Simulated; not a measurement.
Molecular dynamics of CH5Cl2NTi (part 1 of 3)

System: CH5Cl2NTi.
Method: RKS BLYP/def2-SVP.

It belongs to a series of runs on one base structure; here: dynamics from the highest image of the converged band. Figures and captions count atoms from 1; the log counts them from 0 in places.

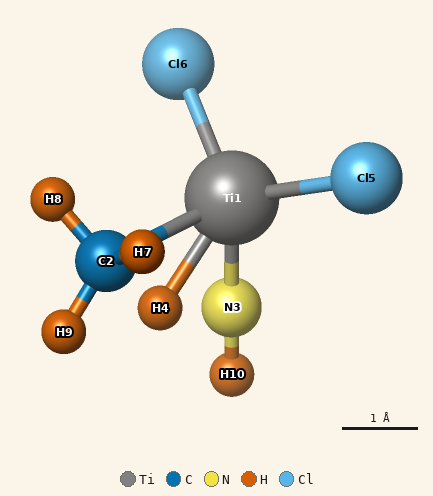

*The starting structure (ball-and-stick view, seen at a tilt; atoms are numbered from 1 in the order of the input). Sticks mark near contacts.*

Input:
```yaml
crystal:
  periodic: [false, false, false]
  atoms:
    - { symbol: Ti, position_ang: [-0.830068, 0.045409, 0.656743] }
    - { symbol: C, position_ang: [1.186619, 0.426877, -0.250679] }
    - { symbol: "N", position_ang: [-1.133738, -1.064842, -0.633326] }
    - { symbol: H, position_ang: [0.114028, -0.487828, -0.735782] }
    - { symbol: Cl, position_ang: [-2.060132, 1.918083, 0.566844] }
    - { symbol: Cl, position_ang: [-0.580225, -0.924212, 2.664855] }
    - { symbol: H, position_ang: [1.082363, 1.528465, -0.32925] }
    - { symbol: H, position_ang: [1.786327, 0.164687, 0.644691] }
    - { symbol: H, position_ang: [1.736914, 0.072938, -1.144842] }
    - { symbol: H, position_ang: [-1.301989, -1.679577, -1.439154] }
basis:
  gaussian: { orbitals: def2-SVP }
hamiltonian:
  xc: blyp
md:
  timestep: 0.5
  n_steps: 200
  ensemble: nve
  temperature: 300.0
  initial_velocities: maxwell_boltzmann
  seed: 3036
```

Hardware: 4 threads of Arm Neoverse N1, 16 GiB of memory available, shared host.

Launch command:
```bash
dft run input.yaml --threads 4 --pin off --max-ram 5120MiB --backend cpu --events-out ev --progress --plain --runs-dir out
```

Output:
```
Engine: dft, aarch64-unknown-linux-gnu
Functional definition: BLYP
  parameter beta = 0.0042
  parameter a = 0.04918
  parameter b = 0.132
  parameter c = 0.2533
  parameter d = 0.349
  exchange = b88_x(beta = beta)
  correlation = lyp_c(a = a, b = b, c = c, d = d)
1390 factors; their error is unknown
mean field evaluation 1: about -50742.7298 eV, gradient 8.6e1 eV
mean field evaluation 2: about -50520.3051 eV, gradient 3.0e2 eV
mean field evaluation 4: about -50709.8201 eV, gradient 1.7e2 eV
mean field evaluation 8: about -50759.2843 eV, gradient 3.1e-1 eV
mean field -50759.28478797 eV, -1865.3693100789 hartree, gradient 1.6e-5 eV, S^2 0.000000; 0 other end points of the search recorded, 0 dependent functions left out
the calculation of the forces begins
reference -50759.28525305 eV, -1865.3693271704 hartree; 37, 37 occupied and 83, 83 virtual orbitals, 1390 factors
md step     0: t =     0.00 fs  T =   300.0 K  F+E_penalty+E_count = -50759.28478797 eV  E_kin = 0.310224 eV  conserved = -50758.97456397 eV  (55 SCF iters)
these checks for a lower state are left out or cut short: starts, cluster_reference, orbital_swaps, neighbouring_geometries, increment
1390 factors; their error is unknown
mean field evaluation 16: about -50759.2773 eV, gradient 1.8e-1 eV
mean field -50759.27735431 eV, -1865.3690368971 hartree, gradient 1.4e-5 eV, S^2 0.000000; 0 other end points of the search recorded, 0 dependent functions left out
the calculation of the forces begins
reference -50759.27781918 eV, -1865.3690539806 hartree; 37, 37 occupied and 83, 83 virtual orbitals, 1390 factors
md step     1: t =     0.50 fs  T =   293.0 K  F+E_penalty+E_count = -50759.27735431 eV  E_kin = 0.303025 eV  conserved = -50758.97432974 eV  (37 SCF iters)
[... from here on the SCF iterations and repeated set-up lines of each step are left out, up to the last step ...]
md step     2: t =     1.00 fs  T =   274.2 K  F+E_penalty+E_count = -50759.25746015 eV  E_kin = 0.283551 eV  conserved = -50758.97390945 eV  (36 SCF iters)
md step     3: t =     1.50 fs  T =   249.5 K  F+E_penalty+E_count = -50759.23143269 eV  E_kin = 0.257980 eV  conserved = -50758.97345252 eV  (36 SCF iters)
md step     4: t =     2.00 fs  T =   225.6 K  F+E_penalty+E_count = -50759.20634127 eV  E_kin = 0.233265 eV  conserved = -50758.97307596 eV  (36 SCF iters)
md step     5: t =     2.50 fs  T =   208.2 K  F+E_penalty+E_count = -50759.18810496 eV  E_kin = 0.215254 eV  conserved = -50758.97285142 eV  (35 SCF iters)
md step     6: t =     3.00 fs  T =   200.7 K  F+E_penalty+E_count = -50759.18029580 eV  E_kin = 0.207488 eV  conserved = -50758.97280755 eV  (36 SCF iters)
md step     7: t =     3.50 fs  T =   203.7 K  F+E_penalty+E_count = -50759.18362294 eV  E_kin = 0.210683 eV  conserved = -50758.97293993 eV  (37 SCF iters)
md step     8: t =     4.00 fs  T =   215.4 K  F+E_penalty+E_count = -50759.19599909 eV  E_kin = 0.222787 eV  conserved = -50758.97321192 eV  (36 SCF iters)
md step     9: t =     4.50 fs  T =   231.7 K  F+E_penalty+E_count = -50759.21315175 eV  E_kin = 0.239597 eV  conserved = -50758.97355449 eV  (36 SCF iters)
md step    10: t =     5.00 fs  T =   247.5 K  F+E_penalty+E_count = -50759.22976340 eV  E_kin = 0.255894 eV  conserved = -50758.97386952 eV  (36 SCF iters)
md step    11: t =     5.50 fs  T =   258.2 K  F+E_penalty+E_count = -50759.24104931 eV  E_kin = 0.267001 eV  conserved = -50758.97404839 eV  (36 SCF iters)
md step    12: t =     6.00 fs  T =   261.5 K  F+E_penalty+E_count = -50759.24444985 eV  E_kin = 0.270439 eV  conserved = -50758.97401059 eV  (36 SCF iters)
md step    13: t =     6.50 fs  T =   258.3 K  F+E_penalty+E_count = -50759.24082789 eV  E_kin = 0.267078 eV  conserved = -50758.97374995 eV  (35 SCF iters)
md step    14: t =     7.00 fs  T =   252.5 K  F+E_penalty+E_count = -50759.23448687 eV  E_kin = 0.261130 eV  conserved = -50758.97335658 eV  (36 SCF iters)
md step    15: t =     7.50 fs  T =   250.2 K  F+E_penalty+E_count = -50759.23172093 eV  E_kin = 0.258733 eV  conserved = -50758.97298769 eV  (36 SCF iters)
md step    16: t =     8.00 fs  T =   256.8 K  F+E_penalty+E_count = -50759.23836790 eV  E_kin = 0.265570 eV  conserved = -50758.97279805 eV  (36 SCF iters)
md step    17: t =     8.50 fs  T =   275.2 K  F+E_penalty+E_count = -50759.25743084 eV  E_kin = 0.284561 eV  conserved = -50758.97286999 eV  (36 SCF iters)
md step    18: t =     9.00 fs  T =   304.3 K  F+E_penalty+E_count = -50759.28784006 eV  E_kin = 0.314663 eV  conserved = -50758.97317690 eV  (36 SCF iters)
md step    19: t =     9.50 fs  T =   339.7 K  F+E_penalty+E_count = -50759.32490216 eV  E_kin = 0.351304 eV  conserved = -50758.97359802 eV  (36 SCF iters)
md step    20: t =    10.00 fs  T =   375.4 K  F+E_penalty+E_count = -50759.36218266 eV  E_kin = 0.388198 eV  conserved = -50758.97398433 eV  (35 SCF iters)
md step    21: t =    10.50 fs  T =   405.7 K  F+E_penalty+E_count = -50759.39381675 eV  E_kin = 0.419576 eV  conserved = -50758.97424025 eV  (36 SCF iters)
md step    22: t =    11.00 fs  T =   427.1 K  F+E_penalty+E_count = -50759.41604034 eV  E_kin = 0.441677 eV  conserved = -50758.97436300 eV  (36 SCF iters)
md step    23: t =    11.50 fs  T =   438.0 K  F+E_penalty+E_count = -50759.42734312 eV  E_kin = 0.452927 eV  conserved = -50758.97441614 eV  (36 SCF iters)
md step    24: t =    12.00 fs  T =   438.2 K  F+E_penalty+E_count = -50759.42761350 eV  E_kin = 0.453153 eV  conserved = -50758.97446004 eV  (36 SCF iters)
md step    25: t =    12.50 fs  T =   428.2 K  F+E_penalty+E_count = -50759.41728084 eV  E_kin = 0.442796 eV  conserved = -50758.97448504 eV  (36 SCF iters)
md step    26: t =    13.00 fs  T =   409.1 K  F+E_penalty+E_count = -50759.39742000 eV  E_kin = 0.423027 eV  conserved = -50758.97439258 eV  (36 SCF iters)
md step    27: t =    13.50 fs  T =   383.9 K  F+E_penalty+E_count = -50759.37106999 eV  E_kin = 0.397013 eV  conserved = -50758.97405729 eV  (36 SCF iters)
md step    28: t =    14.00 fs  T =   359.1 K  F+E_penalty+E_count = -50759.34481110 eV  E_kin = 0.371342 eV  conserved = -50758.97346911 eV  (35 SCF iters)
md step    29: t =    14.50 fs  T =   344.0 K  F+E_penalty+E_count = -50759.32857507 eV  E_kin = 0.355724 eV  conserved = -50758.97285150 eV  (36 SCF iters)
md step    30: t =    15.00 fs  T =   347.7 K  F+E_penalty+E_count = -50759.33215352 eV  E_kin = 0.359571 eV  conserved = -50758.97258279 eV  (24 SCF iters)
md step    31: t =    15.50 fs  T =   374.0 K  F+E_penalty+E_count = -50759.35968957 eV  E_kin = 0.386788 eV  conserved = -50758.97290128 eV  (36 SCF iters)
md step    32: t =    16.00 fs  T =   418.4 K  F+E_penalty+E_count = -50759.40630881 eV  E_kin = 0.432630 eV  conserved = -50758.97367869 eV  (37 SCF iters)
md step    33: t =    16.50 fs  T =   469.5 K  F+E_penalty+E_count = -50759.45999003 eV  E_kin = 0.485460 eV  conserved = -50758.97453019 eV  (36 SCF iters)
md step    34: t =    17.00 fs  T =   514.5 K  F+E_penalty+E_count = -50759.50718934 eV  E_kin = 0.532076 eV  conserved = -50758.97511316 eV  (36 SCF iters)
md step    35: t =    17.50 fs  T =   544.2 K  F+E_penalty+E_count = -50759.53806939 eV  E_kin = 0.562783 eV  conserved = -50758.97528644 eV  (36 SCF iters)
md step    36: t =    18.00 fs  T =   554.9 K  F+E_penalty+E_count = -50759.54891214 eV  E_kin = 0.573838 eV  conserved = -50758.97507414 eV  (36 SCF iters)
md step    37: t =    18.50 fs  T =   548.7 K  F+E_penalty+E_count = -50759.54197992 eV  E_kin = 0.567382 eV  conserved = -50758.97459822 eV  (36 SCF iters)
md step    38: t =    19.00 fs  T =   531.6 K  F+E_penalty+E_count = -50759.52374913 eV  E_kin = 0.549705 eV  conserved = -50758.97404458 eV  (36 SCF iters)
md step    39: t =    19.50 fs  T =   511.1 K  F+E_penalty+E_count = -50759.50211226 eV  E_kin = 0.528505 eV  conserved = -50758.97360679 eV  (36 SCF iters)
md step    40: t =    20.00 fs  T =   493.3 K  F+E_penalty+E_count = -50759.48346639 eV  E_kin = 0.510076 eV  conserved = -50758.97339010 eV  (37 SCF iters)
md step    41: t =    20.50 fs  T =   481.3 K  F+E_penalty+E_count = -50759.47108070 eV  E_kin = 0.497720 eV  conserved = -50758.97336037 eV  (35 SCF iters)
md step    42: t =    21.00 fs  T =   475.9 K  F+E_penalty+E_count = -50759.46548194 eV  E_kin = 0.492086 eV  conserved = -50758.97339548 eV  (37 SCF iters)
md step    43: t =    21.50 fs  T =   476.5 K  F+E_penalty+E_count = -50759.46615200 eV  E_kin = 0.492762 eV  conserved = -50758.97338998 eV  (36 SCF iters)
md step    44: t =    22.00 fs  T =   483.3 K  F+E_penalty+E_count = -50759.47306486 eV  E_kin = 0.499746 eV  conserved = -50758.97331905 eV  (24 SCF iters)
md step    45: t =    22.50 fs  T =   496.9 K  F+E_penalty+E_count = -50759.48710317 eV  E_kin = 0.513872 eV  conserved = -50758.97323090 eV  (36 SCF iters)
md step    46: t =    23.00 fs  T =   518.5 K  F+E_penalty+E_count = -50759.50940456 eV  E_kin = 0.536203 eV  conserved = -50758.97320165 eV  (36 SCF iters)
md step    47: t =    23.50 fs  T =   548.3 K  F+E_penalty+E_count = -50759.54028308 eV  E_kin = 0.566993 eV  conserved = -50758.97328991 eV  (36 SCF iters)
md step    48: t =    24.00 fs  T =   584.9 K  F+E_penalty+E_count = -50759.57838572 eV  E_kin = 0.604868 eV  conserved = -50758.97351819 eV  (35 SCF iters)
md step    49: t =    24.50 fs  T =   625.2 K  F+E_penalty+E_count = -50759.62041321 eV  E_kin = 0.646544 eV  conserved = -50758.97386968 eV  (36 SCF iters)
md step    50: t =    25.00 fs  T =   664.5 K  F+E_penalty+E_count = -50759.66142549 eV  E_kin = 0.687123 eV  conserved = -50758.97430207 eV  (35 SCF iters)
md step    51: t =    25.50 fs  T =   697.0 K  F+E_penalty+E_count = -50759.69555076 eV  E_kin = 0.720798 eV  conserved = -50758.97475262 eV  (35 SCF iters)
md step    52: t =    26.00 fs  T =   717.4 K  F+E_penalty+E_count = -50759.71701526 eV  E_kin = 0.741895 eV  conserved = -50758.97511984 eV  (34 SCF iters)
md step    53: t =    26.50 fs  T =   721.9 K  F+E_penalty+E_count = -50759.72173115 eV  E_kin = 0.746493 eV  conserved = -50758.97523801 eV  (35 SCF iters)
md step    54: t =    27.00 fs  T =   710.6 K  F+E_penalty+E_count = -50759.70971006 eV  E_kin = 0.734787 eV  conserved = -50758.97492269 eV  (34 SCF iters)
md step    55: t =    27.50 fs  T =   689.8 K  F+E_penalty+E_count = -50759.68744217 eV  E_kin = 0.713271 eV  conserved = -50758.97417162 eV  (34 SCF iters)
md step    56: t =    28.00 fs  T =   671.2 K  F+E_penalty+E_count = -50759.66740674 eV  E_kin = 0.694049 eV  conserved = -50758.97335777 eV  (34 SCF iters)
md step    57: t =    28.50 fs  T =   666.5 K  F+E_penalty+E_count = -50759.66231113 eV  E_kin = 0.689254 eV  conserved = -50758.97305757 eV  (34 SCF iters)
md step    58: t =    29.00 fs  T =   680.2 K  F+E_penalty+E_count = -50759.67684105 eV  E_kin = 0.703342 eV  conserved = -50758.97349913 eV  (25 SCF iters)
md step    59: t =    29.50 fs  T =   706.2 K  F+E_penalty+E_count = -50759.70450941 eV  E_kin = 0.730216 eV  conserved = -50758.97429334 eV  (35 SCF iters)
md step    60: t =    30.00 fs  T =   733.3 K  F+E_penalty+E_count = -50759.73314960 eV  E_kin = 0.758294 eV  conserved = -50758.97485554 eV  (34 SCF iters)
md step    61: t =    30.50 fs  T =   752.7 K  F+E_penalty+E_count = -50759.75333921 eV  E_kin = 0.778382 eV  conserved = -50758.97495733 eV  (35 SCF iters)
md step    62: t =    31.00 fs  T =   761.4 K  F+E_penalty+E_count = -50759.76208089 eV  E_kin = 0.787306 eV  conserved = -50758.97477504 eV  (35 SCF iters)
md step    63: t =    31.50 fs  T =   760.2 K  F+E_penalty+E_count = -50759.76072035 eV  E_kin = 0.786157 eV  conserved = -50758.97456323 eV  (35 SCF iters)
md step    64: t =    32.00 fs  T =   751.4 K  F+E_penalty+E_count = -50759.75143686 eV  E_kin = 0.777018 eV  conserved = -50758.97441887 eV  (34 SCF iters)
md step    65: t =    32.50 fs  T =   736.4 K  F+E_penalty+E_count = -50759.73574526 eV  E_kin = 0.761448 eV  conserved = -50758.97429754 eV  (36 SCF iters)
md step    66: t =    33.00 fs  T =   716.5 K  F+E_penalty+E_count = -50759.71501752 eV  E_kin = 0.740885 eV  conserved = -50758.97413209 eV  (36 SCF iters)
md step    67: t =    33.50 fs  T =   693.9 K  F+E_penalty+E_count = -50759.69143356 eV  E_kin = 0.717536 eV  conserved = -50758.97389776 eV  (36 SCF iters)
md step    68: t =    34.00 fs  T =   671.9 K  F+E_penalty+E_count = -50759.66837509 eV  E_kin = 0.694769 eV  conserved = -50758.97360643 eV  (36 SCF iters)
md step    69: t =    34.50 fs  T =   654.7 K  F+E_penalty+E_count = -50759.65025138 eV  E_kin = 0.676962 eV  conserved = -50758.97328917 eV  (36 SCF iters)
md step    70: t =    35.00 fs  T =   646.9 K  F+E_penalty+E_count = -50759.64196165 eV  E_kin = 0.668955 eV  conserved = -50758.97300651 eV  (36 SCF iters)
md step    71: t =    35.50 fs  T =   652.8 K  F+E_penalty+E_count = -50759.64787654 eV  E_kin = 0.675011 eV  conserved = -50758.97286566 eV  (36 SCF iters)
md step    72: t =    36.00 fs  T =   674.2 K  F+E_penalty+E_count = -50759.67014047 eV  E_kin = 0.697137 eV  conserved = -50758.97300367 eV  (34 SCF iters)
md step    73: t =    36.50 fs  T =   709.0 K  F+E_penalty+E_count = -50759.70664154 eV  E_kin = 0.733134 eV  conserved = -50758.97350781 eV  (26 SCF iters)
md step    74: t =    37.00 fs  T =   750.0 K  F+E_penalty+E_count = -50759.74984487 eV  E_kin = 0.775528 eV  conserved = -50758.97431650 eV  (35 SCF iters)
md step    75: t =    37.50 fs  T =   786.0 K  F+E_penalty+E_count = -50759.78791639 eV  E_kin = 0.812740 eV  conserved = -50758.97517600 eV  (35 SCF iters)
md step    76: t =    38.00 fs  T =   805.5 K  F+E_penalty+E_count = -50759.80870136 eV  E_kin = 0.833000 eV  conserved = -50758.97570156 eV  (35 SCF iters)
md step    77: t =    38.50 fs  T =   802.6 K  F+E_penalty+E_count = -50759.80551998 eV  E_kin = 0.829967 eV  conserved = -50758.97555346 eV  (35 SCF iters)
md step    78: t =    39.00 fs  T =   780.7 K  F+E_penalty+E_count = -50759.78199876 eV  E_kin = 0.807298 eV  conserved = -50758.97470098 eV  (35 SCF iters)
md step    79: t =    39.50 fs  T =   752.8 K  F+E_penalty+E_count = -50759.75207030 eV  E_kin = 0.778472 eV  conserved = -50758.97359854 eV  (35 SCF iters)
md step    80: t =    40.00 fs  T =   734.9 K  F+E_penalty+E_count = -50759.73292529 eV  E_kin = 0.759958 eV  conserved = -50758.97296711 eV  (34 SCF iters)
md step    81: t =    40.50 fs  T =   736.2 K  F+E_penalty+E_count = -50759.73444071 eV  E_kin = 0.761253 eV  conserved = -50758.97318747 eV  (35 SCF iters)
md step    82: t =    41.00 fs  T =   754.0 K  F+E_penalty+E_count = -50759.75364564 eV  E_kin = 0.779697 eV  conserved = -50758.97394875 eV  (35 SCF iters)
md step    83: t =    41.50 fs  T =   777.9 K  F+E_penalty+E_count = -50759.77899580 eV  E_kin = 0.804365 eV  conserved = -50758.97463070 eV  (34 SCF iters)
md step    84: t =    42.00 fs  T =   797.2 K  F+E_penalty+E_count = -50759.79926558 eV  E_kin = 0.824347 eV  conserved = -50758.97491839 eV  (35 SCF iters)
md step    85: t =    42.50 fs  T =   806.1 K  F+E_penalty+E_count = -50759.80853240 eV  E_kin = 0.833607 eV  conserved = -50758.97492545 eV  (34 SCF iters)
md step    86: t =    43.00 fs  T =   802.9 K  F+E_penalty+E_count = -50759.80515780 eV  E_kin = 0.830289 eV  conserved = -50758.97486881 eV  (34 SCF iters)
md step    87: t =    43.50 fs  T =   787.3 K  F+E_penalty+E_count = -50759.78897367 eV  E_kin = 0.814174 eV  conserved = -50758.97479941 eV  (34 SCF iters)
md step    88: t =    44.00 fs  T =   760.0 K  F+E_penalty+E_count = -50759.76051340 eV  E_kin = 0.785894 eV  conserved = -50758.97461968 eV  (35 SCF iters)
md step    89: t =    44.50 fs  T =   723.4 K  F+E_penalty+E_count = -50759.72227005 eV  E_kin = 0.748024 eV  conserved = -50758.97424597 eV  (34 SCF iters)
```

Timing: the BLYP/def2-SVP dynamics run behind this (10 atoms in its input) took 9.6 min of wall time on 4 threads of Arm Neoverse N1. The machine was shared with other jobs. The program was a development build.
